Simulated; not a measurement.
A series of calculations on CH3NOS

### Relaxation

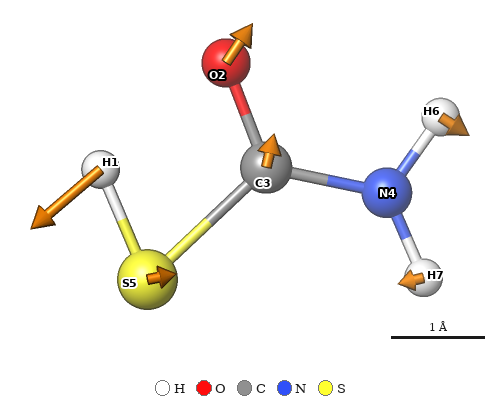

A relaxation of CH₃NOS (started from a transition state, displaced along its imaginary mode). The starting structure is drawn; orange arrows show the displacements, magnified 2 times. The two geometries are superimposed by the best rigid fit.

Style: ball-and-stick. Shown face on.

Theory: RKS PBE0-D4/def2-TZVP. Set-up: force threshold 0.005 eV/Å; at most 200 steps.

**Which element moves most?**

Hydrogen: up to 0.50 Å, against 0.26 Å for oxygen.

**What happened in the run?**

The energy falls by 0.686 eV in 7 geometry steps. Largest force component: 2.3 eV/Å at the start, 0.0031 eV/Å at the end. The largest move after the best rigid fit is that of H1, 0.50 Å. Largest moves by element: H 0.50 Å, O 0.26 Å, C 0.19 Å, S 0.17 Å, N 0.03 Å. Among the contacts that change: H1–S5 1.289 → 1.339 Å, C3–S5 1.770 → 1.801 Å, C3–N4 1.337 → 1.351 Å, N4–H7 0.997 → 1.003 Å. Among the angles between lasting bonds that change: H1–S5–C3 70.0° → 92.5°, N4–C3–S5 125.3° → 112.1°, O2–C3–S5 112.0° → 123.2°. Cost: 20 s on 2 threads of Intel Xeon 6975P-C (shared host).

### Relaxation

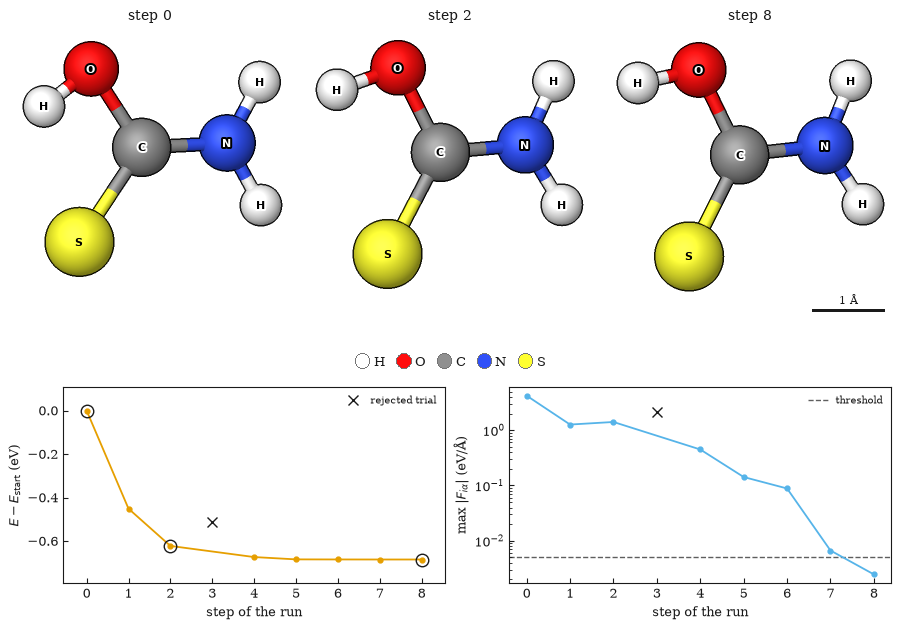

Frames of a relaxation of CH₃NOS (started from a transition state, displaced along its imaginary mode), marked on the history of the run. Style: ball-and-stick. Shown at a tilt.

Computed with an electronic-structure code, RKS PBE0-D4/def2-TZVP. Set-up: force threshold 0.005 eV/Å; at most 200 steps.

What happens along the run?

Answer. The energy falls by 0.685 eV in 7 accepted moves (8 points after the start). The largest force component goes from 4.2 to 0.0025 eV/Å. The line search rejected the trial step at point 3 of the run, counted from 0. The largest move after the best rigid fit is that of an H atom, 0.34 Å. By element the largest moves are H 0.34 Å, S 0.25 Å, O 0.12 Å, C 0.11 Å, N 0.05 Å. Near-neighbour distances that change, for instance: H–S 1.968 → 2.544 Å, H–O 0.915 → 0.966 Å, C–S 1.664 → 1.647 Å, C–N 1.329 → 1.335 Å. Bond angles that change, for instance: H–O–C 89.2° → 105.9°, O–C–S 108.5° → 123.2°, O–C–N 121.7° → 111.1°. Cost: 20 s on 2 threads of Intel Xeon 6975P-C, on a shared host. From step 0 to 2: an H atom moves most (0.26 Å), energy −0.623 eV. From step 2 to 8: an H atom moves most (0.09 Å), energy −0.062 eV.

```csv
step,"E − E(0), eV","largest force component, eV/Å",note
0,0.0000,4.2028,
1,-0.4511,1.2639,
2,-0.6225,1.4069,
3,-0.5116,2.1231,rejected
4,-0.6737,0.4480,
5,-0.6844,0.1423,
6,-0.6847,0.0883,
7,-0.6849,0.0067,
8,-0.6849,0.0025,
```

### Reaction

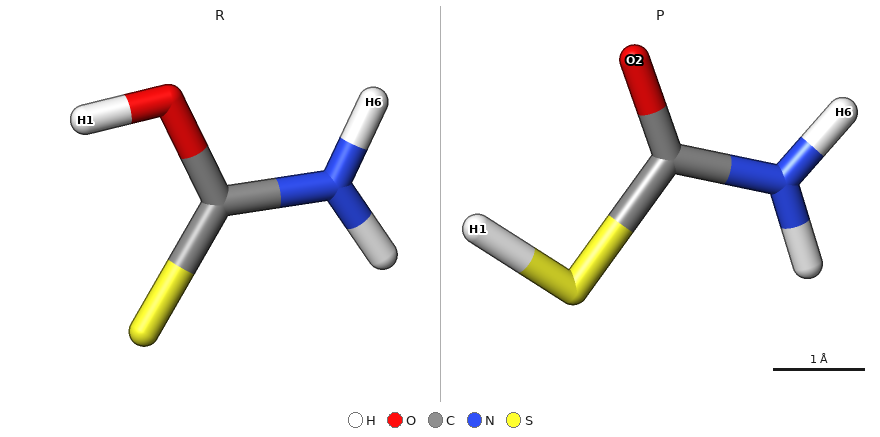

Reactant (R) and product (P) of one elementary step of CH3NOS. The picture is a stick view, seen from a free direction.

Stationary points at PBE0-D4/def2-TZVP, single-point energies with PBE0-D4, r2SCAN0-D4, CCSD(T)/CBS, CAM-B3LYP-D4, wB97M-V, RPA@PBE (def2-TZVPP where no basis is named). The energies are electronic, without zero-point or thermal terms, and both ends are the minima reached downhill from the saddle, with any fragments still in contact. CCSD(T)/CBS stands for a frozen-core estimate: MP2 correlation extrapolated from def2-TZVPP and def2-QZVPP, CCSD(T) minus MP2 from the smaller set.

R:
```xyz
7

H     0.3756   -1.9082   -0.5333
O    -0.0182   -1.3403    0.1420
C     0.1595   -0.0855   -0.2851
N    -0.3515    0.7936    0.5795
S     0.9156    0.2875   -1.7003
H    -0.7987    0.4810    1.4238
H    -0.2823    1.7718    0.3733
```

P:
```xyz
7

H     0.9562   -1.4601   -1.6329
O    -0.2616   -1.4230    0.5972
C    -0.0417   -0.3484    0.1048
N    -0.3944    0.8354    0.6527
S     0.8072   -0.1390   -1.4695
H    -0.8759    0.8217    1.5347
H    -0.1899    1.7133    0.2128
```

### What is the transition state like, and how high is the barrier?

From R over the saddle to P, a bond forms: H1–S5 (2.54 → 1.62 → 1.34 Å). A bond breaks: H1–O2 (0.97 → 1.35 → 2.54 Å). The saddle has one imaginary mode, 1643i cm⁻¹. With PBE0-D4 the barrier is 26.6 kcal/mol from R and 27.5 kcal/mol from P, and P lies 1.0 kcal/mol below R.

```tsv
level	barrier from R (kcal/mol)	barrier from P (kcal/mol)	P less R (kcal/mol)
PBE0-D4	26.6	27.5	−1.0
r2SCAN0-D4	28.5	29.1	−0.6
CCSD(T)/CBS	28.6	29.2	−0.7
CAM-B3LYP-D4	28.8	30.4	−1.6
wB97M-V	28.5	29.2	−0.7
RPA@PBE	27.2	29.5	−2.2
```

Against CCSD(T)/CBS, wB97M-V comes closest on the barrier from R (−0.1 kcal/mol) and PBE0-D4 misses most (−2.0 kcal/mol).

Saddle geometry:

```xyz
7

H     0.5833   -1.5304   -0.9443
O    -0.0630   -1.3998    0.2289
C     0.0719   -0.1865   -0.1166
N    -0.3779    0.8197    0.6257
S     0.8895   -0.0929   -1.6217
H    -0.8431    0.6188    1.4939
H    -0.2608    1.7712    0.3339
```

The saddle point in the same view, with dashed sticks for the bonds that form or break:

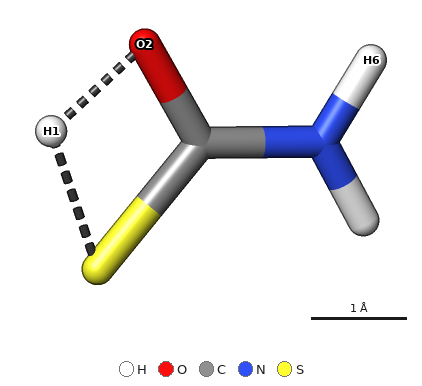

### Path

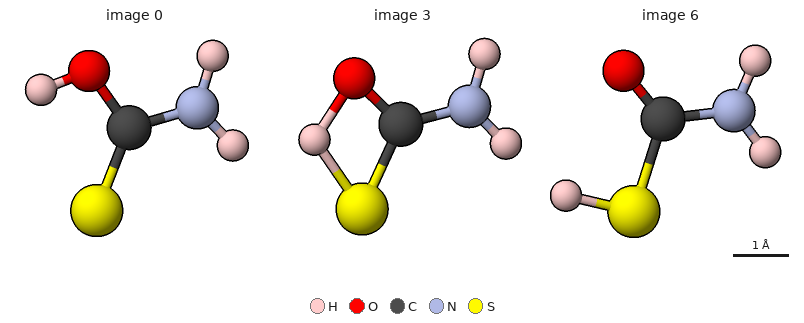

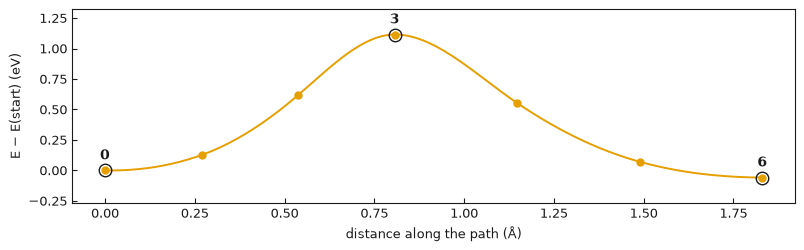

A search for the minimum-energy path of CH$_{3}$NOS by the nudged elastic band. Images are numbered from 0 (start) to 6 (end). Style: ball-and-stick. Shown at a tilt.

These are results of RKS PBE0-D4/def2-SVP, not measurements.

The input:
```yaml
crystal:
  periodic: [false, false, false]
  atoms:
    - {symbol: H, position_ang: [0.372725, -1.910292, -0.527703]}
    - {symbol: O, position_ang: [-0.020231, -1.339820, 0.145925]}
    - {symbol: C, position_ang: [0.159389, -0.086530, -0.284868]}
    - {symbol: N, position_ang: [-0.350297, 0.795812, 0.577183]}
    - {symbol: S, position_ang: [0.916178, 0.281100, -1.701042]}
    - {symbol: H, position_ang: [-0.798150, 0.486415, 1.422282]}
    - {symbol: H, position_ang: [-0.279613, 1.773317, 0.368122]}
basis:
  gaussian: {orbitals: def2-SVP}
hamiltonian: {xc: pbe0, dispersion: d4}
neb:
  images: 5
  climbing: true
  max_iterations: 40
  initial_path: idpp
  final_atoms:
    - {symbol: H, position_ang: [0.956758, -1.458127, -1.634288]}
    - {symbol: O, position_ang: [-0.260832, -1.423642, 0.595918]}
    - {symbol: C, position_ang: [-0.041478, -0.348504, 0.104505]}
    - {symbol: N, position_ang: [-0.394712, 0.834641, 0.653539]}
    - {symbol: S, position_ang: [0.807144, -0.137242, -1.469663]}
    - {symbol: H, position_ang: [-0.876148, 0.819857, 1.535488]}
    - {symbol: H, position_ang: [-0.190732, 1.713018, 0.214402]}
```

Launched with:
```bash
dft run in.yaml --threads 2 --pin off --events-out ev --progress --plain --max-ram 4352MiB
```

What happens along the path, and what is the barrier?

A hydrogen atom shifts from one atom to another. Breaking: H–O (0.97 → 2.54 Å). Forming: H–S (2.54 → 1.34 Å). Forward barrier 1.12 eV, backward barrier 1.17 eV, with image 3 at the top; the reaction energy is −0.06 eV. The band converged in 9 iterations. The largest component of the band force went from 3.5 to 0.045 eV/Å. The climbing image converged on the top of the path. The largest force component is 0.31 eV/Å at the start and 0.27 eV/Å at the end; unless such forces sit on atoms held in place, that end is no minimum, and the barrier measured from it can be far off.
